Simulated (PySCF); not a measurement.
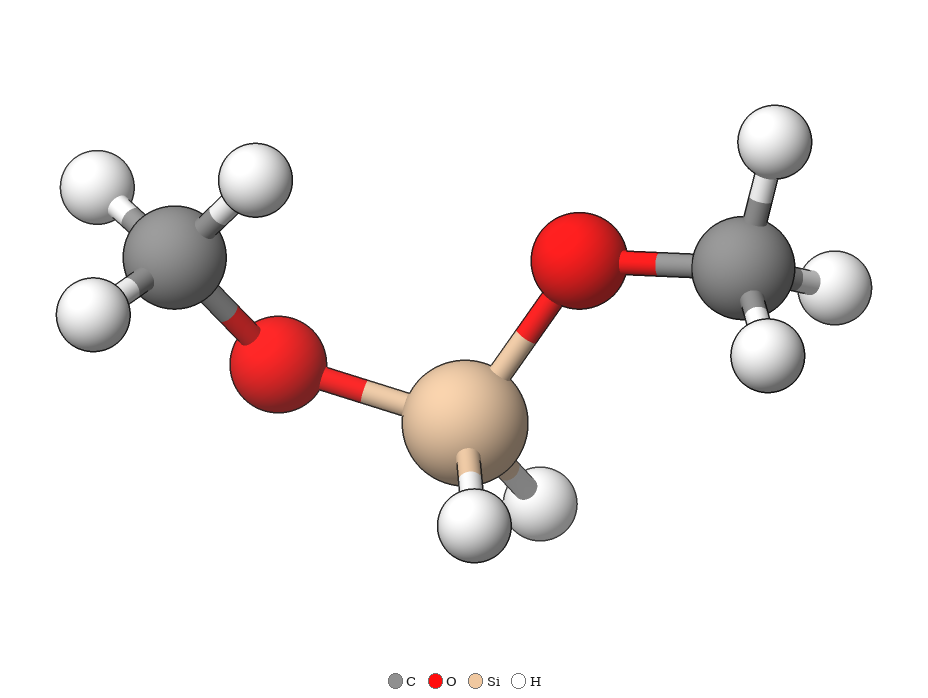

Geometry: a frame of a GFN2-xTB molecular-dynamics simulation, not a minimum. Properties computed with PBE0/def2-SVPD, gas phase (PySCF 2.14.0). Excitations: vertical, linear response.

Question: Give the HOMO energy (Kohn–Sham orbital) at this level.

Answer: −7.91 eV.

Question: What is the lowest vertical singlet excitation?

Answer: 7.19 eV.

Question: Estimate the brightest of the 5 lowest singlets.

Answer: 7.87 eV.

Question: What is the mean static polarisability?

Answer: 58.3 bohr³.

Time and hardware: the TDDFT PBE0/def2-SVPD run behind this (13 atoms in its input) took 32 s of wall time on one thread of Intel Xeon at 2.7 GHz, with a peak memory of 0.73 GiB. The host was shared with other jobs.
